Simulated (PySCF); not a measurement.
NMR shielding calculation of C$_{6}$H$_{11}$Cl

The run: NMR shielding calculation of C$_{6}$H$_{11}$Cl. Method and program: GIAO PBE0/pcSseg-1 NMR shielding, non-relativistic, gas phase (PySCF 2.14.0).

The geometry comes from this level: GFN2-xTB. Figures and captions count atoms from 1; the log counts them from 0 in places.

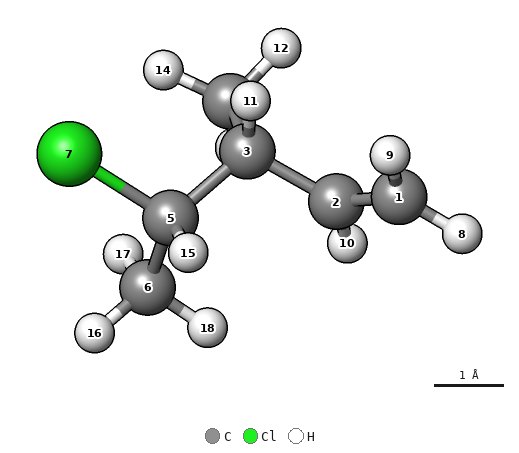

Fig. 1: The input geometry (ball-and-stick view, seen at a tilt; atoms are numbered from 1 in the order of the input). Bond lengths as drawn: C–C 1.32 to 1.54 Å, C–Cl 1.80 Å and C–H 1.08 to 1.10 Å.

**Input**
```
{"job": {"xc": "PBE0", "basis": "pcSseg-1", "kind": "nmr", "pop": false}, "charge": 0, "multiplicity": 1}
C      2.359792    -1.027111     0.145718
C      1.279208    -0.473776    -0.370749
C      0.337794     0.412547     0.394541
C      0.054545     1.696898    -0.383304
C     -0.940965    -0.372117     0.732909
C     -1.832124    -0.702804    -0.449912
Cl    -1.903808     0.574150     1.921395
H      3.012971    -1.656622    -0.434346
H      2.640429    -0.871117     1.174682
H      1.024683    -0.640931    -1.408772
H      0.808541     0.677760     1.347354
H      0.966799     2.282928    -0.465837
H     -0.299327     1.476370    -1.387216
H     -0.693864     2.292687     0.133287
H     -0.659975    -1.289721     1.258713
H     -2.686276    -1.289155    -0.118926
H     -2.202176     0.202935    -0.922224
H     -1.275005    -1.286604    -1.178970
```

The first line tells a small driver script what to run in PySCF; the rest is the geometry in Å.

Run as:
```bash
OMP_NUM_THREADS=1 python <driver script> task.json out
```

**The program's output**
```
coarse grid: 14960 points
cycle   1  E = -694.8604770465  dE =  6.198e-01  |g| = 4.231e-01  |ddm| = 3.622e+00
cycle   2  E = -694.8616939540  dE = -1.217e-03  |g| = 4.386e-01  |ddm| = 7.525e-01
cycle   3  E = -694.9088239192  dE = -4.713e-02  |g| = 4.482e-02  |ddm| = 3.664e-01
cycle   4  E = -694.9091491692  dE = -3.252e-04  |g| = 2.676e-02  |ddm| = 6.310e-02
cycle   5  E = -694.9093161323  dE = -1.670e-04  |g| = 7.273e-03  |ddm| = 3.178e-02
cycle   6  E = -694.9093286347  dE = -1.250e-05  |g| = 2.268e-03  |ddm| = 1.005e-02
cycle   7  E = -694.9093297218  dE = -1.087e-06  |g| = 7.831e-04  |ddm| = 2.173e-03
final grid: 138088 points
cycle   8  E = -694.9522116840  dE = -5.252e-05  |g| = 9.090e-03  |ddm| = 3.420e-02
cycle   9  E = -694.9522051747  dE =  6.509e-06  |g| = 1.024e-02  |ddm| = 1.712e-02
cycle  10  E = -694.9522319352  dE = -2.676e-05  |g| = 1.515e-03  |ddm| = 1.059e-02
cycle  11  E = -694.9522324343  dE = -4.991e-07  |g| = 3.897e-04  |ddm| = 1.914e-03
cycle  12  E = -694.9522324690  dE = -3.474e-08  |g| = 1.178e-04  |ddm| = 3.349e-04
cycle  13  E = -694.9522324721  dE = -3.104e-09  |g| = 3.623e-05  |ddm| = 1.217e-04
cycle  14  E = -694.9522324724  dE = -3.083e-10  |g| = 7.564e-06  |ddm| = 3.378e-05
```

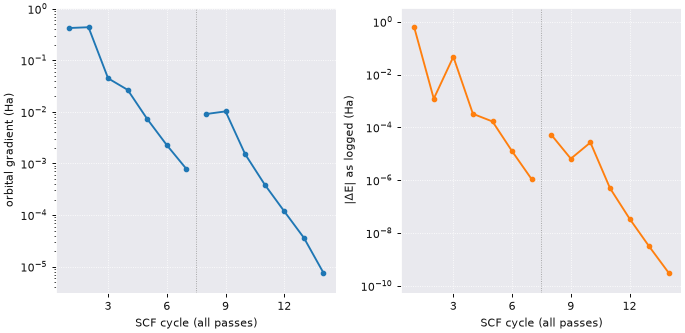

Fig. 2: Convergence of the self-consistent field: orbital gradient and size of the energy change against the SCF cycle. The dotted line marks the change from a coarse to the final integration grid. The first 7 cycles use a coarse grid, the final grid takes over at cycle 8, and the field converges after 14 cycles in all.

```
converged SCF energy = -694.9522324724

GIAO shielding tensors (ppm)
atom      isotropic    diamagn.    paramagn.     s11        s22        s33       span
  0 C       63.070     253.245    -190.175    -48.802     79.877    158.135    206.937
  1 C       36.044     256.970    -220.926    -88.033     47.766    148.399    236.432
  2 C      135.305     246.358    -111.053    115.353    136.439    154.121     38.768
  3 C      172.548     247.252     -74.704    163.413    167.429    186.802     23.388
  4 C      119.012     246.038    -127.025     90.622    115.830    150.585     59.963
  5 C      166.920     248.021     -81.101    151.853    161.545    187.362     35.508
  6 Cl     768.219    1147.640    -379.421    524.511    717.538   1062.608    538.097
  7 H       26.323      29.218      -2.896     23.291     25.115     30.562      7.271
  8 H       26.173      31.482      -5.309     22.355     25.247     30.917      8.562
  9 H       25.793      32.797      -7.004     22.495     24.962     29.921      7.425
 10 H       29.212      33.418      -4.206     26.153     27.954     33.530      7.377
 11 H       30.761      29.670       1.091     26.390     28.163     37.729     11.339
 12 H       30.872      31.004      -0.133     26.660     29.772     36.183      9.523
 13 H       29.976      30.026      -0.050     24.379     30.447     35.103     10.723
 14 H       27.741      31.523      -3.782     23.852     27.335     32.036      8.183
 15 H       30.249      29.016       1.233     25.609     28.250     36.887     11.279
 16 H       30.370      30.344       0.026     26.708     29.771     34.631      7.924
 17 H       30.525      30.819      -0.294     24.878     29.125     37.572     12.694
```

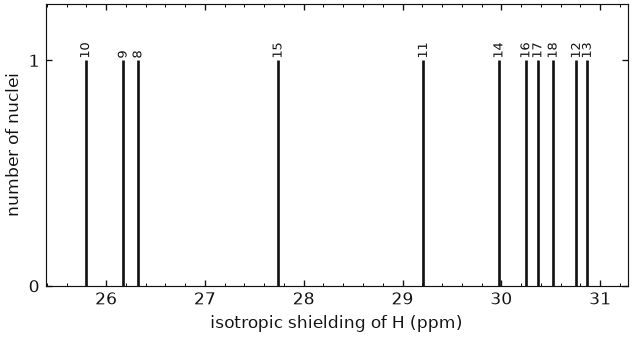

Fig. 3: Isotropic shieldings of the hydrogen nuclei in this fixed geometry, labelled by atom number; shielding grows to the right, so chemical shift grows to the left. The least shielded is H10 (25.8 ppm), the most shielded H13 (30.9 ppm).

**Key numbers**

- outcome: converged
- total energy: −694.952232 hartree
- HOMO: −7.71 eV
- LUMO: −0.06 eV
- dipole moment: 2.04 D
- isotropic shielding, C: 36.0 to 172.5 ppm
- isotropic shielding, Cl: 768.2 ppm
- isotropic shielding, H: 25.8 to 30.9 ppm
- hardware: 1 CPU thread, shared host
- wall time: 23 s
- peak memory: 0.93 GiB

Hardware: one thread of Intel Xeon Platinum 8581C. The machine was shared with other jobs.
